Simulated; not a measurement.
## Single-point calculation of AcN

The run: single-point calculation of AcN (Fm-3m, 2 atoms in the cell). Method and program: DFT, PBE, plane waves, PAW, no spin polarisation.

The structure was built on a prototype by a generator; it need not be a known phase. Some settings of this run were made unusual or wrong on purpose. Figures and captions count atoms from 1; the log counts them from 0 in places.

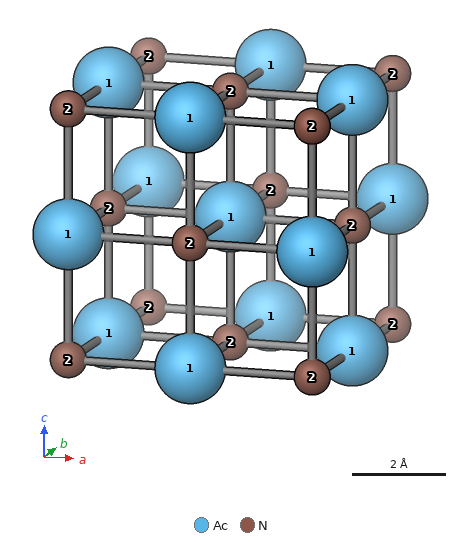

Figure 1. The structure (ball-and-stick view of the cell 4 times as large as that of the calculation, set on its symmetry axes, seen slightly off an axis; atoms are numbered from 1 in the order of the input). Near neighbours in the crystal (not all of them lie inside the picture): Ac has 6 N at 2.77 Å; N has 6 Ac at 2.77 Å.

The input
```yaml
crystal:
  lattice:
    - [0.0, 2.7697930663, 2.7697930663]
    - [2.7697930663, 0.0, 2.7697930663]
    - [2.7697930663, 2.7697930663, 0.0]
  atoms:
    - { symbol: Ac, position: [0.5, 0.5, 0.5] }
    - { symbol: "N", position: [0.0, 0.0, 0.0] }
basis:
  ecutwfc: 600
  ecutrho_ratio: 5
kpoints:
  mp_grid: { grid: [10, 9, 11] }
hamiltonian:
  xc: pbe
scf:
  occupations: { method: gaussian, width: 0.05 }
  max_iter: 50
output:
  forces: true
  stress: true
```

Run as:
```bash
dft run input.yaml --threads 2 --pin off --max-ram 3072MiB --backend cpu --events-out ev --progress --plain --runs-dir out
```

What the program printed
```
Warning: crystal.symmetry: narrowed to the stabiliser of the k-point mesh — unitary ops 48 → 2; excluded 46 operations that carry a point of the 10×9×11 mesh (shift [0, 0, 0]) off the mesh (the run samples exactly the mesh kpoints.mp_grid names, as under crystal.symmetry.detect: false, and its converged state has the mesh's symmetry, not the crystal's; ε∞, the Born charges and the force constants of a linear response (`dielectric:` by the response, `phonons.method: dfpt`) are averaged over those of the crystal's operations that the state keeps within a tolerance, where `mesh_tensors`, `unaveraged_element` or `gamma_mean_max_change_ev_ang2` stands beside them; a row that `dielectric.field_direction` solves alone is averaged likewise, with nothing beside; a Γ-centred mesh of equal divisions is mapped onto itself by every operation and keeps the whole group, as does a half-shifted one under kpoints.further_shifts: images)
Engine: dft, aarch64-unknown-linux-gnu
Pseudopotentials: kind: paw
Pseudopotential: Ac, paw, valence charge 21, recommended cutoff 590 eV (normal), Ac.paw
Pseudopotential: N, paw, valence charge 5, recommended cutoff 420 eV (normal), N.paw
Functional definition: PBE
  parameter kappa = 0.804
  parameter beta = 0.06672455060314922
  exchange = pbe_x(kappa = kappa, mu = beta*pi^2/3)
  correlation = pbe_c(beta = beta)
Crystal: 2 atoms, lattice volume = 42.498 Å³
Basis set: ecut = 600 eV, 1411 PW (Γ), exchange–correlation on 72×72×72 points (8 copies of the dense FFT grid, shifted against one another)
Bands: 17, of which v1, the nominal top of the filled ones, is band 13 counted from 1 (12 counted from 0)
Symmetry: 2 space group operations
k-points: 496 of 990
Non-local potential: Ac, projectors of the file, l = 0: 3, l = 1: 3, l = 2: 3, l = 3: 3
Non-local potential: N, projectors of the file, l = 0: 2, l = 1: 2, l = 2: 1
PAW form: soft (Blöchl's): semilocal exchange-correlation on the pseudo side does not see the compensation charge
PAW one-centre angular grid: Ac, 590 points (default); XC on 64 Gauss nodes
PAW one-centre angular grid: N, 110 points (default); XC on 64 Gauss nodes
Initial density: superposition of atomic densities (chi_scale 0.1, normalization cell, long waves kept (reshape's long-wave potential 0.00 eV rms))
Initial wavefunctions: pseudopotential atomic-orbital guess
Functional: x = pbe(κ = 0.804, μ = 0.2195149727645171), c = pbe(β = 0.06672455060314922)
SCF iter   1: F=—  HF=-16420.729311 eV  |F-HF|=—  |Δ(HF+E_count)|=         —  Δρ=3.43e-2  dr2=5.51e-1  ethr=3.10e-3  ⟨swp⟩=10.1  Hψ=61645  notcnv=0
preconditioner: auto → none  [insulator: Δε(μ)=0.086 eV  Ē_g=12.461 eV  σ=0.050 eV  W_gap=0.75  n_scr=14 (ndim 8)  ℏωp=21.3 eV  f_vac=0.000  D(μ)=0.08/eV (n_scr^D=0)  ε∞_Penn≈3.9]
SCF iter   2: F=—  HF=-16420.654210 eV  |F-HF|=—  |Δ(HF+E_count)|=   7.51e-2  Δρ=1.63e-2  dr2=1.03e-1  ethr=2.12e-3  ⟨swp⟩=2.9  Hψ=15222  notcnv=0
SCF iter   3: F=—  HF=-16420.657034 eV  |F-HF|=—  |Δ(HF+E_count)|=   2.82e-3  Δρ=1.79e-3  dr2=7.15e-4  ethr=3.97e-4  ⟨swp⟩=3.1  Hψ=14130  notcnv=0
SCF iter   4: F=—  HF=-16420.657301 eV  |F-HF|=—  |Δ(HF+E_count)|=   2.67e-4  Δρ=4.35e-4  dr2=5.08e-5  ethr=2.75e-6  ⟨swp⟩=2.0  Hψ=14740  notcnv=0
SCF iter   5: F=—  HF=-16420.657325 eV  |F-HF|=—  |Δ(HF+E_count)|=   2.36e-5  Δρ=1.20e-4  dr2=6.63e-6  ethr=1.96e-7  ⟨swp⟩=2.1  Hψ=10671  notcnv=0
SCF iter   6: F=-16420.657324 eV  HF=-16420.657324 eV  |F-HF|=1.70e-8  |Δ(HF+E_count)|=   5.60e-7  Δρ=1.04e-5  dr2=1.64e-8  ethr=3.85e-10  ⟨swp⟩=4.9  Hψ=37932  notcnv=0
SCF 1 converged in 6 iterations: F = -16420.657324 eV  dr2 = 1.64e-8
  greatest PAW one-centre occupation: 0.994 electrons in one spin orbital (limit 2), on the Ac atom at site 0 (counted from 0), in its partial waves of l = 2
```

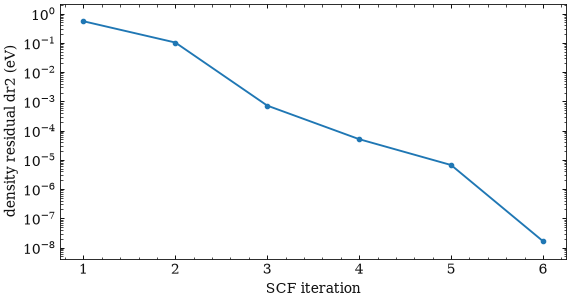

Figure 2. Convergence of the self-consistent field: density residual dr2 against the SCF iteration. The residual falls at every step.

```
SCF converged after 6 iterations
Free energy (F): -16420.657324 eV
Harris-Foulkes:  -16420.657324 eV  (|F-HF|=1.70e-8)
Internal energy: -16420.656864 eV  (E = F + TS)
E sigma→0 (E₀):  -16420.657094 eV
Entropy (-TS):   -0.000460 eV (-0.230 meV/atom)
Fermi energy:    14.025121 eV
--- Per-component energies (eV) ---
  E_band       = -545.885952
  E_kinetic    = 525.949607
  E_local      = -3192.092194  (includes V_loc(G=0)·N_el)
  E_nonlocal   = 677.020543
  E_hartree    = 1099.298932
  E_xc         = -679.124830
  E_vxc        = -300.262957  (∫ρ·V_xc dr)
  E_paw        = -11777.402923  (= ΣΔE_a)
  E_vpaw       = -455.095886  (= ΣTr[D̂ρ^β])
  E_aug_tail   = 0.000574  (compensation charges beyond the density's cutoff)
  E_ewald      = -3074.306574
  E_smearing   = -0.000460  (= −TS)
  E_closure    = 0.000000  (closes the sum)
  Σ components = -16420.657324   (vs F -16420.657324, Δ=0.00e0)
--- Forces (eV/Å), atoms counted from 1 ---
  atom   1  Ac     0.00000000     0.00000000     0.00000000
  atom   2  N      0.00000000     0.00000000     0.00000000
  max |Σ_I F_I| component: 0.00e0 eV/Å
--- Stress (GPa, compression-positive) ---
       -0.010280       0.001020       0.001865
        0.001020       0.046376       0.000457
        0.001865       0.000457       0.070715
  P = ⅓ Tr σ = 0.0356 GPa (0.356 kbar)
```

What the run reported

- outcome: converged
- space group (tolerance 0.01 Å): Fm-3m (225)
- electrons treated: 26
- free energy: −16420.6573 eV
- Fermi energy: 14.025 eV
- pressure: 0.04 GPa
- largest force (length of the vector): under 0.001 eV/Å
- hardware: 2 threads of Arm Neoverse V1, 24 GiB of memory available, shared host
- wall time: 21 s (CPU time 42 s)
- peak memory: 0.77 GiB

What went wrong

A setting was made wrong on purpose: a mesh that breaks the symmetry (`kpoints.mp_grid.grid`). The mesh lacks the symmetry of the lattice, so spurious forces and shear stress can appear. The run converged all the same; its numbers are those of the faulty input and shouldn't be used. The program warns: the k-point mesh lowers the symmetry that the run can use.
